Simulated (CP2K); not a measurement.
# GeS (SMILES [S+]#[Ge-]) at AM1

What is the vertical electron affinity of GeS at AM1? 

Program for the calculation: CP2K 2026.2.

1 further run of the same task is left out (it didn't finish).

## Step 1: Starting point

GeS: 2 atoms, total charge 0, spin state singlet. As SMILES, `[S+]#[Ge-]`. The bond length is the measured one.

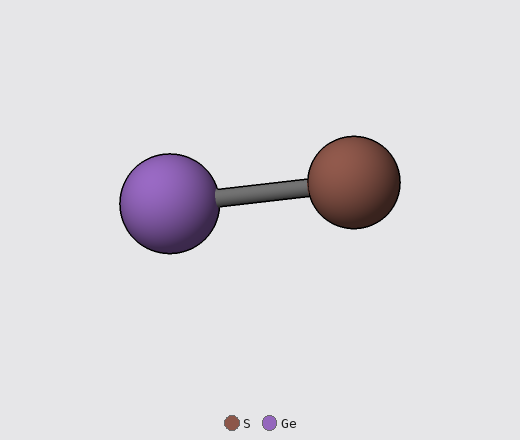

The structure, seen from a chosen angle (sulfur brown, germanium purple).

## Step 2: The energy at AM1

File gas.inp:

```
&GLOBAL
    PROJECT gas
    RUN_TYPE ENERGY
    PRINT_LEVEL MEDIUM
&END GLOBAL
&FORCE_EVAL
    METHOD QS
    &DFT
        CHARGE 0
        MULTIPLICITY 1
        &QS
            METHOD AM1
            EPS_DEFAULT 1.0E-10
            &SE
                &COULOMB
                    CUTOFF [angstrom] 50
                    RC_RANGE [angstrom] 0
                &END COULOMB
                &EXCHANGE
                    CUTOFF [angstrom] 50
                    RC_RANGE [angstrom] 0
                &END EXCHANGE
            &END SE
        &END QS
        ! isolated system
        &POISSON
            PERIODIC NONE
            POISSON_SOLVER ANALYTIC
        &END POISSON
        ! SCF settings
        &SCF
            SCF_GUESS ATOMIC
            EPS_SCF 1.0E-06
            MAX_SCF 150
            &DIAGONALIZATION
                ALGORITHM STANDARD
            &END DIAGONALIZATION
            &MIXING
                METHOD DIRECT_P_MIXING
                ALPHA 0.4
            &END MIXING
        &END SCF
        &PRINT
            &MOMENTS
                PERIODIC F
                REFERENCE COM
                MAX_MOMENT 1
            &END MOMENTS
            &MO ON
                ENERGIES T
                OCCUPATION_NUMBERS T
                NDIGITS 6
                &EACH
                    QS_SCF 0
                &END EACH
                ADD_LAST NUMERIC
            &END MO
            &HIRSHFELD OFF
            &END HIRSHFELD
        &END PRINT
    &END DFT
    &SUBSYS
        &CELL
            ABC [angstrom] 16 16 18
            PERIODIC NONE
        &END CELL
        &COORD
            SCALED T
            S    0.50000000   0.50000000   0.44410872
            Ge   0.50000000   0.50000000   0.55589128
        &END COORD
    &END SUBSYS
&END FORCE_EVAL
```

Launch:

```console
$ OMP_NUM_THREADS=1 cp2k.psmp -i gas.inp > gas.out 2>&1
```

Output:

```text
CP2K| version string:                                       CP2K version 2026.2
[...]
 GLOBAL| Method name                                                        CP2K
[...]
 GLOBAL| Run type                                                         ENERGY
[...]
                             - Atoms:                                          2
[...]
                             - Spherical basis functions:                      8
[...]
 Number of electrons:                                                         10
[...]
     1 P_Mix/Diag. 0.40E+00    0.0     0.87027806        -9.2119805694 -9.21E+00
[...]
    17 DIIS/Diag.  0.20E-06    0.0     0.00000020       -10.0653148846 -2.39E-12
  *** SCF run converged in    17 steps ***
  Core-core repulsion energy [eV]:                            146.72483534475433
  Core Hamiltonian energy [eV]:                              -454.05609891642763
  Two-electron integral energy [eV]:                           66.88023321712463
  Electronic energy [eV]:                                    -420.61598230786529
  Total energy [eV]:                                         -273.89114696311100
  Atomic reference energy [eV]:                               277.20113731529125
  Heat of formation [kcal/mol]:                                76.33019688720405
[...]
 SE_DIPOLE| Moment [Debye]          0.00000000       0.00000000      -4.16843469
 SE_DIPOLE| Derivative [a.u.]       0.00000000       0.00000000       0.00000000
 ENERGY| Total FORCE_EVAL ( QS ) energy [hartree]            -10.065314884642289
[...]
```

It took 0.26 s on 1 thread of Arm Neoverse V1, shared host.

## Step 3: The doublet anion at the same level

File calc.inp:

```
&FORCE_EVAL
  METHOD QS
  &DFT
    CHARGE -1
    MULTIPLICITY 2
    SPIN_POLARIZED T
    &QS
      METHOD AM1
      EPS_DEFAULT 1.0E-10
      &SE
        &COULOMB
          CUTOFF [angstrom] 50
          RC_RANGE [angstrom] 0
        &END COULOMB
        &EXCHANGE
          CUTOFF [angstrom] 50
          RC_RANGE [angstrom] 0
        &END EXCHANGE
      &END SE
    &END QS
    &POISSON
      PERIODIC NONE
      POISSON_SOLVER ANALYTIC
    &END POISSON
    &SCF
      SCF_GUESS ATOMIC
      EPS_SCF 1.0E-06
      MAX_SCF 150
      &DIAGONALIZATION
        ALGORITHM STANDARD
      &END DIAGONALIZATION
      &MIXING
        METHOD DIRECT_P_MIXING
        ALPHA 0.4
      &END MIXING
    &END SCF
    &PRINT
      &MOMENTS
        PERIODIC F
        REFERENCE COM
        MAX_MOMENT 1
      &END MOMENTS
      &MO ON
        ENERGIES T
        OCCUPATION_NUMBERS T
        NDIGITS 6
        &EACH
          QS_SCF 0
        &END EACH
        ADD_LAST NUMERIC
      &END MO
      &HIRSHFELD OFF
      &END HIRSHFELD
    &END PRINT
  &END DFT
  &SUBSYS
    &CELL
      ABC [angstrom] 16 16 18
      PERIODIC NONE
    &END CELL
    &COORD
      SCALED T
      S    0.50000000   0.50000000   0.44410872
      Ge   0.50000000   0.50000000   0.55589128
    &END COORD
  &END SUBSYS
&END FORCE_EVAL

&GLOBAL
  PROJECT_NAME calc
  RUN_TYPE ENERGY
  PRINT_LEVEL MEDIUM
&END GLOBAL
```

Launch:

```console
$ OMP_NUM_THREADS=1 cp2k.psmp calc.inp > calc.out
```

Output:

```text
CP2K| version string:                                       CP2K version 2026.2
[...]
 GLOBAL| Method name                                                        CP2K
[...]
 GLOBAL| Run type                                                         ENERGY
[...]
                             - Atoms:                                          2
[...]
                             - Spherical basis functions:                      8
[...]
 Number of electrons:                                                          6
[...]
     1 P_Mix/Diag. 0.40E+00    0.0     0.48141578        -9.3966635795 -9.40E+00
[...]
    22 DIIS/Diag.  0.29E-06    0.0     0.00000061       -10.1403297614 -1.67E-12
  *** SCF run converged in    22 steps ***
  Core-core repulsion energy [eV]:                            146.72483534475433
  Core Hamiltonian energy [eV]:                              -483.49363893632506
  Two-electron integral energy [eV]:                          121.67279604214654
  Electronic energy [eV]:                                    -422.65724091525180
  Total energy [eV]:                                         -275.93240557049745
  Atomic reference energy [eV]:                               277.20113731529125
  Heat of formation [kcal/mol]:                                29.25765140474368
[...]
 SE_DIPOLE| Moment [Debye]          0.00000000       0.00000000      -2.08481259
 SE_DIPOLE| Derivative [a.u.]       0.00000000       0.00000000       0.00000000
 ENERGY| Total FORCE_EVAL ( QS ) energy [hartree]            -10.140329761436019
[...]
```

It took 0.28 s on 1 thread of Arm Neoverse V1, shared host.

## Step 4: Outcome

Level: AM1.

```
                                         quantity          value
                        singlet GeS: total energy   -10.06531 Eh
                       singlet GeS: dipole moment         4.17 D
                         singlet GeS: HOMO energy       -9.72 eV
                   singlet GeS: heat of formation  76.3 kcal/mol
                      doublet anion: total energy   -10.14033 Eh
doublet anion: HOMO energy (highest over α and β)       -2.29 eV
                 doublet anion: heat of formation  29.3 kcal/mol
vertical electron affinity (to the doublet anion)       2.041 eV
```

What this shows: At fixed nuclei the extra electron is bound by 2.04 eV (47 kcal/mol). A minimal valence basis can't be trusted even for the sign of an electron affinity.
